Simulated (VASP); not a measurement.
# XPS shifts in Zr16HC, part 2 of 4

Aim: how the core levels of Zr16HC differ from atom to atom, with and without the screening of the hole.

VASP 6.6.1, plane waves and PAW; the level of theory is named at each step.

Still holding for the runs below: This run has no spin polarisation. Its electron count is odd, so without a moment it is a metal by construction.

So far: Set-up; Relaxation.

## Step 2: Relaxation (continued)

Level of this step: PBE; plane waves and PAW (H, C, Zr_sv) (VASP).

Step by step:

| step | energy less that of the first step (eV) | largest force (eV/Å) |
| --- | --- | --- |
| 1 | 0.0000 | 0.8027 |
| 2 | -0.0617 | 0.5883 |
| 3 | -0.0867 | 0.9805 |
| 4 | -0.1072 | 0.7870 |
| 5 | -0.1013 | 1.3102 |
| 6 | -0.1216 | 0.5293 |
| 7 | -0.1321 | 0.5250 |
| 8 | -0.1340 | 0.5195 |
| 9 | -0.1342 | 0.5215 |
| 10 | -0.1379 | 0.5215 |
| 11 | -0.1402 | 0.5172 |
| 12 | -0.1411 | 0.5251 |
| 13 | -0.1414 | 0.5224 |
| 14 | -0.1435 | 0.5349 |
| 15 | -0.1441 | 0.5479 |
| 16 | -0.1441 | 0.5459 |
| 17 | -0.1446 | 0.5519 |
| 18 | -0.1446 | 0.5533 |
| 19 | -0.1450 | 0.5558 |
| 20 | -0.1457 | 0.5640 |

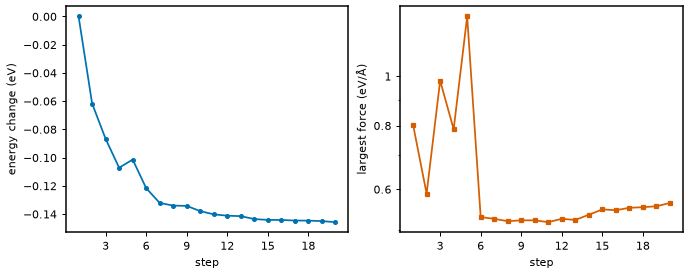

Energy and largest force along the relaxation.

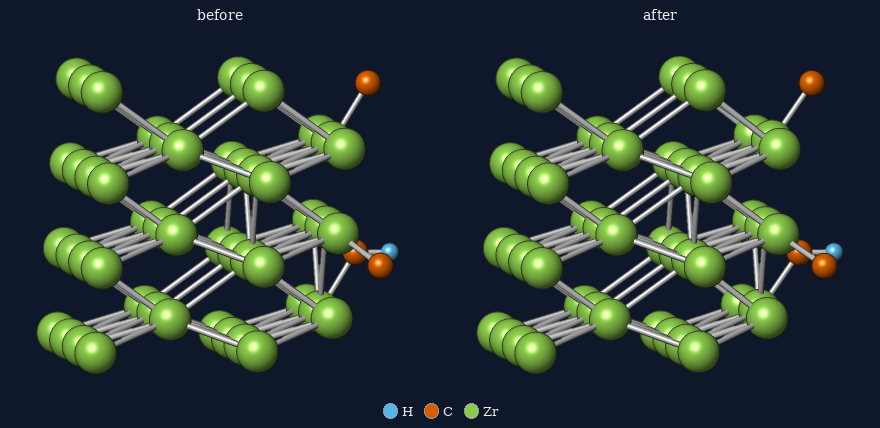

Before and after, at one scale.

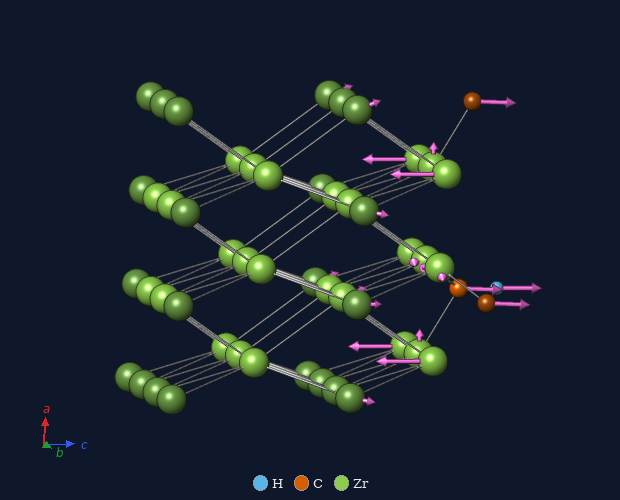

Displacements in the relaxation, exaggerated; the longest in the cell stands for 0.15 Å. Some periodic images of atoms are drawn too.

The atoms that moved most (Å):

| atom | dx | dy | dz | length |
| --- | --- | --- | --- | --- |
| Zr3 | 0.001 | 0.000 | -0.153 | 0.153 |
| H1 | -0.002 | 0.000 | 0.137 | 0.137 |
| C2 | -0.007 | 0.000 | 0.125 | 0.125 |
| Zr10 | 0.015 | -0.008 | 0.043 | 0.046 |
| Zr7 | 0.001 | 0.017 | 0.043 | 0.046 |
| Zr9 | -0.014 | -0.009 | 0.043 | 0.046 |
| Zr5 | 0.038 | -0.021 | 0.002 | 0.044 |
| Zr4 | 0.001 | 0.043 | 0.001 | 0.043 |

Final coordinates:

```cif
data_structure
_symmetry_space_group_name_H-M 'P 1'
_symmetry_Int_Tables_number 1
_cell_length_a 6.4600
_cell_length_b 6.4600
_cell_length_c 25.0050
_cell_angle_alpha 90.000
_cell_angle_beta 90.000
_cell_angle_gamma 60.000
_cell_volume 903.70
loop_
_atom_site_label
_atom_site_type_symbol
_atom_site_fract_x
_atom_site_fract_y
_atom_site_fract_z
_atom_site_occupancy
H1 H 0.33404 0.33333 0.70552 1
C2 C 0.33364 0.33334 0.66107 1
Zr3 Zr 0.00014 0.00000 0.60394 1
Zr4 Zr 0.49630 0.00765 0.61012 1
Zr5 Zr 0.00781 0.49616 0.61015 1
Zr6 Zr 0.49633 0.49619 0.61011 1
Zr7 Zr 0.83202 0.33633 0.50841 1
Zr8 Zr 0.33341 0.33333 0.50839 1
Zr9 Zr 0.83199 0.83181 0.50842 1
Zr10 Zr 0.33645 0.83187 0.50840 1
Zr11 Zr 0.00000 0.00000 0.40332 1
Zr12 Zr 0.50000 0.00000 0.40332 1
Zr13 Zr 0.00000 0.50000 0.40332 1
Zr14 Zr 0.50000 0.50000 0.40332 1
Zr15 Zr 0.83333 0.33333 0.29994 1
Zr16 Zr 0.33333 0.33333 0.29994 1
Zr17 Zr 0.83333 0.83333 0.29994 1
Zr18 Zr 0.33333 0.83333 0.29994 1
```

Numbers from this step:

```yaml
free_energy_toten: -142.1440 eV
energy_at_zero_smearing: -142.0821 eV
fermi_energy: 1.536 eV
```

The forces on the free atoms are under 0.05 eV/Å, while the fixed ones keep up to 0.56 eV/Å.

## Step 3: Initial state

The cell without a hole gives, with ICORELEVEL = 1, the Kohn-Sham core levels of the initial state.

Contents of INCAR:

```
SYSTEM = Zr16HC
PREC = Normal
ENCUT = 400
EDIFF = 1E-05
NELM = 120
ISMEAR = 0
SIGMA = 0.1
LREAL = Auto
ALGO = Fast
GGA = PE
NBANDS = 122
LASPH = .TRUE.
LORBIT = 11
LWAVE = .FALSE.
LCHARG = .FALSE.
KPAR = 2
NCORE = 4
ICORELEVEL = 1
ISIF = 0
LVHAR = .TRUE.
```

Contents of POSCAR:

```
Zr16HC
1.0
    6.4600000000      0.0000000000      0.0000000000
    3.2300000000      5.5945241084      0.0000000000
    0.0000000000      0.0000000000     25.0050000000
H C Zr
1 1 16
Direct
    0.3340426541      0.3333291577      0.7055201392
    0.3336360942      0.3333351597      0.6610699078
    0.0001400182      0.0000025377      0.6039395719
    0.4963022108      0.0076502608      0.6101217253
    0.0078069005      0.4961631918      0.6101456211
    0.4963253108      0.4961884861      0.6101053685
    0.8320166569      0.3363293708      0.5084096714
    0.3334123465      0.3333314254      0.5083894372
    0.8319868834      0.8318051674      0.5084163284
    0.3364461380      0.8318678052      0.5084038756
    0.0000000000      0.0000000000      0.4033193360
    0.5000000000      0.0000000000      0.4033193360
    0.0000000000      0.5000000000      0.4033193360
    0.5000000000      0.5000000000      0.4033193360
    0.8333333330      0.3333333330      0.2999400120
    0.3333333330      0.3333333330      0.2999400120
    0.8333333330      0.8333333330      0.2999400120
    0.3333333330      0.8333333330      0.2999400120
```

Contents of KPOINTS:

```
Automatic mesh
0
Gamma
4 4 1
0 0 0
```

PAW data sets: H, C and Zr_sv (PBE family, release 64).

Started as:

```
$ mpirun -np 8 vasp_std
```

The program printed:

```text
[banner, memory and clock lines left out]
running    8 mpi-ranks, on    1 nodes
 distrk:  each k-point on    4 cores,    2 groups
 distr:  one band on    4 cores,    1 groups

 POSCAR found type information on POSCAR H C Zr
 POSCAR found :  3 types and      18 ions
 LDA part: xc-table for (Slater+PW92), standard interpolation
 POSCAR, INCAR and KPOINTS ok, starting setup
 FFT: planning ... GRIDC
 FFT: planning ... GRID_SOFT
 FFT: planning ... GRID
 WAVECAR not read
 entering main loop
       N       E                     dE             d eps       ncg     rms          rms(c)
DAV:   1     0.178255680190E+04    0.17826E+04   -0.91313E+04  3024   0.119E+03
DAV:   2     0.468640493471E+02   -0.17357E+04   -0.16919E+04  2764   0.397E+02
DAV:   3    -0.126289951829E+03   -0.17315E+03   -0.16869E+03  3872   0.836E+01
DAV:   4    -0.153710468121E+03   -0.27421E+02   -0.27115E+02  4240   0.320E+01
DAV:   5    -0.158216587669E+03   -0.45061E+01   -0.44975E+01  3760   0.951E+00    0.423E+01
RMM:   6    -0.181763270695E+03   -0.23547E+02   -0.14888E+02  3476   0.164E+01    0.211E+01
RMM:   7    -0.211858990950E+03   -0.30096E+02   -0.67037E+01  3598   0.106E+01    0.291E+01
RMM:   8    -0.154634201433E+03    0.57225E+02   -0.34719E+01  3674   0.829E+00    0.158E+01
RMM:   9    -0.142790795279E+03    0.11843E+02   -0.78802E+00  3545   0.470E+00    0.744E+00
RMM:  10    -0.142274151574E+03    0.51664E+00   -0.15850E+00  3667   0.251E+00    0.372E+00
RMM:  11    -0.142278040285E+03   -0.38887E-02   -0.94412E-01  3799   0.162E+00    0.235E+00
RMM:  12    -0.142259811052E+03    0.18229E-01   -0.71673E-01  3782   0.141E+00    0.142E+00
RMM:  13    -0.142210995378E+03    0.48816E-01   -0.16517E-01  3996   0.944E-01    0.693E-01
RMM:  14    -0.142206318453E+03    0.46769E-02   -0.74538E-02  4309   0.519E-01    0.251E-01
RMM:  15    -0.142207822002E+03   -0.15035E-02   -0.29784E-02  4557   0.280E-01    0.169E-01
RMM:  16    -0.142209136943E+03   -0.13149E-02   -0.14602E-02  4573   0.199E-01    0.917E-02
RMM:  17    -0.142210539436E+03   -0.14025E-02   -0.97868E-03  4561   0.145E-01    0.860E-02
RMM:  18    -0.142211164390E+03   -0.62495E-03   -0.40201E-03  4466   0.109E-01    0.350E-02
RMM:  19    -0.142211832428E+03   -0.66804E-03   -0.25275E-03  4318   0.851E-02    0.260E-02
WARNING in EDDRMM: call to ZHEGV failed, returncode =   8  4     45
WARNING in EDDRMM: call to ZHEGV failed, returncode =   8  4     54
RMM:  20    -0.142212251372E+03   -0.41894E-03   -0.15159E-03  4173   0.645E-02    0.152E-02
WARNING in EDDRMM: call to ZHEGV failed, returncode =   6  3     82
RMM:  21    -0.142212595411E+03   -0.34404E-03   -0.81301E-04  4073   0.521E-02    0.983E-03
WARNING in EDDRMM: call to ZHEGV failed, returncode =   8  4     35
RMM:  22    -0.142212732766E+03   -0.13736E-03   -0.55436E-04  3862   0.407E-02    0.670E-03
WARNING in EDDRMM: call to ZHEGV failed, returncode =   8  4     24
WARNING in EDDRMM: call to ZHEGV failed, returncode =   8  4     40
RMM:  23    -0.142212820699E+03   -0.87933E-04   -0.33810E-04  3679   0.319E-02    0.468E-03
WARNING in EDDRMM: call to ZHEGV failed, returncode =   6  3     46
RMM:  24    -0.142212981644E+03   -0.16094E-03   -0.19459E-04  3408   0.250E-02    0.332E-03
WARNING in EDDRMM: call to ZHEGV failed, returncode =   6  3     40
RMM:  25    -0.142213116510E+03   -0.13487E-03   -0.11872E-04  3122   0.199E-02    0.190E-03
WARNING in EDDRMM: call to ZHEGV failed, returncode =   8  4     18
WARNING in EDDRMM: call to ZHEGV failed, returncode =   6  3     69
RMM:  26    -0.142213181186E+03   -0.64676E-04   -0.77916E-05  2798   0.161E-02    0.127E-03
RMM:  27    -0.142213220623E+03   -0.39437E-04   -0.50440E-05  2581   0.134E-02    0.107E-03
RMM:  28    -0.142213239189E+03   -0.18566E-04   -0.30516E-05  2355   0.114E-02    0.954E-04
WARNING in EDDRMM: call to ZHEGV failed, returncode =   6  3     75
RMM:  29    -0.142213249871E+03   -0.10682E-04   -0.21853E-05  2270   0.998E-03    0.752E-04
RMM:  30    -0.142213257055E+03   -0.71844E-05   -0.18153E-05  2088   0.896E-03
   1 F= -.14221326E+03 E0= -.14216338E+03  d E =-.997513E-01
```

The job ended after 2.8 min (8 MPI ranks of AMD EPYC 7R32 (Zen 2), shared host; peak memory 2.1 GiB; 20 min of CPU time).

Parts of OUTCAR (step 3):

```text
The static configuration has the point symmetry C_1 .

 Found     10 irreducible k-points:

   k-points           NKPTS =     10   k-points in BZ     NKDIM =     10   number of bands    NBANDS=    122

   NELECT =     197.0000    total number of electrons

 the core state eigenenergies are
   1-
   2-  1s   -263.1071
   3-  1s -17815.0889  2s  -2462.2620  2p  -2194.7750  3s   -397.5516  3p   -310.4353
       3d   -167.5341
   4-  1s -17814.8583  2s  -2462.0786  2p  -2194.5868  3s   -397.3800  3p   -310.2639
       3d   -167.3649
   5-  1s -17814.8594  2s  -2462.0797  2p  -2194.5879  3s   -397.3810  3p   -310.2649
       3d   -167.3659
   6-  1s -17814.8573  2s  -2462.0777  2p  -2194.5858  3s   -397.3791  3p   -310.2630
       3d   -167.3640
   7-  1s -17814.7212  2s  -2461.9371  2p  -2194.4456  3s   -397.2413  3p   -310.1252
       3d   -167.2257
   8-  1s -17814.6754  2s  -2461.8939  2p  -2194.4021  3s   -397.1997  3p   -310.0836
       3d   -167.1842
   9-  1s -17814.7215  2s  -2461.9374  2p  -2194.4459  3s   -397.2415  3p   -310.1254
       3d   -167.2260
  10-  1s -17814.7209  2s  -2461.9368  2p  -2194.4453  3s   -397.2410  3p   -310.1249
       3d   -167.2254
  11-  1s -17814.8630  2s  -2462.0785  2p  -2194.5874  3s   -397.3733  3p   -310.2571
       3d   -167.3582
  12-  1s -17814.8156  2s  -2462.0347  2p  -2194.5431  3s   -397.3317  3p   -310.2155
       3d   -167.3167
  13-  1s -17814.8154  2s  -2462.0345  2p  -2194.5430  3s   -397.3315  3p   -310.2154
       3d   -167.3166
  14-  1s -17814.8158  2s  -2462.0349  2p  -2194.5433  3s   -397.3319  3p   -310.2157
       3d   -167.3169
  15-  1s -17815.2810  2s  -2462.4577  2p  -2194.9711  3s   -397.7261  3p   -310.6096
       3d   -167.7101
  16-  1s -17815.2865  2s  -2462.4631  2p  -2194.9765  3s   -397.7316  3p   -310.6152
       3d   -167.7156
  17-  1s -17815.2810  2s  -2462.4578  2p  -2194.9711  3s   -397.7261  3p   -310.6096
       3d   -167.7101
  18-  1s -17815.2810  2s  -2462.4578  2p  -2194.9711  3s   -397.7261  3p   -310.6097
       3d   -167.7101

 E-fermi :   1.4928

 k-point     1 :       0.0000    0.0000    0.0000
  band No.  band energies     occupation
    ...
     90       0.5148      2.00000
     91       0.7041      2.00000
     92       0.7043      2.00000
     93       0.9508      2.00000
     94       1.3730      1.90995
     95       1.7127      0.00187
     96       1.7134      0.00181
     97       1.8391      0.00000
     98       1.8855      0.00000
     99       2.0342      0.00000
    ...

 k-point     2 :       0.2500   -0.0000    0.0000
  band No.  band energies     occupation
    ...
     91       0.7260      2.00000
     92       0.8809      2.00000
     93       0.9694      2.00000
     94       1.1727      1.99999
     95       1.4734      1.21635
     96       1.5719      0.26333
     97       1.5780      0.22872
     98       1.6567      0.02050
     99       1.7074      0.00241
    100       1.8450      0.00000
    ...

 POSITION                                       TOTAL-FORCE (eV/Angst)
 -----------------------------------------------------------------------------------
      3.23457      1.86482     17.64153        -0.001878     -0.000023     -0.009350
      3.23196      1.86485     16.53005        -0.002060     -0.000243     -0.025814
      0.00091      0.00001     15.10151        -0.000404     -0.000083     -0.079815
      3.23082      0.04280     15.25609         0.000550      0.105124      0.083071
      1.65304      2.77580     15.25669         0.093164     -0.053326      0.084027
      4.80895      2.77594     15.25568        -0.089696     -0.051617      0.081839
      6.46117      1.88160     12.71278        -0.001258     -0.018863      0.070686
      3.23050      1.86483     12.71228         0.001835      0.000208      0.003379
      8.06137      4.65355     12.71295         0.016021      0.009763      0.070376
      4.86038      4.65390     12.71264        -0.017283      0.008855      0.070186
      0.00000      0.00000     10.08500         0.000197      0.000011     -0.698790
      3.23000      0.00000     10.08500         0.000274     -0.041905     -0.610127
      1.61500      2.79726     10.08500        -0.036165      0.021031     -0.609809
      4.84500      2.79726     10.08500         0.036325      0.020867     -0.610419
      6.46000      1.86484      7.50000         0.000153     -0.015512      0.542464
      3.23000      1.86484      7.50000         0.000072      0.000102      0.553048
      8.07500      4.66210      7.50000         0.013555      0.007760      0.542467
      4.84500      4.66210      7.50000        -0.013400      0.007853      0.542582
 -----------------------------------------------------------------------------------
    total drift:                                0.001222     -0.000837      0.023798

  FREE ENERGIE OF THE ION-ELECTRON SYSTEM (eV)
  ---------------------------------------------------
  free  energy   TOTEN  =      -142.2132570554 eV

  energy  without entropy=     -142.1135057220  energy(sigma->0) =     -142.16338139

 total charge
# of ion       s       p       d       tot
------------------------------------------
    1        0.603   0.044   0.000   0.647
    2        0.883   1.554   0.000   2.436
    3        2.244   5.934   1.656   9.834
    4        2.230   5.964   1.629   9.823
    5        2.230   5.964   1.629   9.823
    6        2.230   5.964   1.629   9.824
    7        2.236   5.961   1.634   9.830
    8        2.232   5.963   1.631   9.826
    9        2.236   5.961   1.634   9.830
   10        2.236   5.961   1.634   9.830
   11        2.229   5.960   1.609   9.799
   12        2.230   5.962   1.607   9.799
   13        2.230   5.962   1.607   9.799
   14        2.230   5.962   1.607   9.799
   15        2.237   5.933   1.598   9.767
   16        2.237   5.933   1.599   9.768
   17        2.237   5.933   1.598   9.767
   18        2.237   5.933   1.598   9.767
--------------------------------------------------
tot         37.225  96.844  25.899 159.968

[... 5 parts as in an earlier step ...]

[... 6 further parts left out ...]
```

This step gave:

| Item | Value |
| --- | --- |
| free energy (TOTEN) | -142.2133 eV |
| energy at zero smearing | -142.1634 eV |
| Fermi energy | 1.493 eV |

[end of part 2 of 4]

[Lines on the potential files, build, host, timing and source positions are cut from VASP's logs without a mark.]

[Logs are printed without paths, hosts, clocks, repeated set-up lines and the standing remarks that a program may print on its own settings, such as how far it seeks lower states.]

[Hosts, paths, dates, database ids (printed as entryN), source tags and the programs' standing remarks are cut or masked in the printed files.]
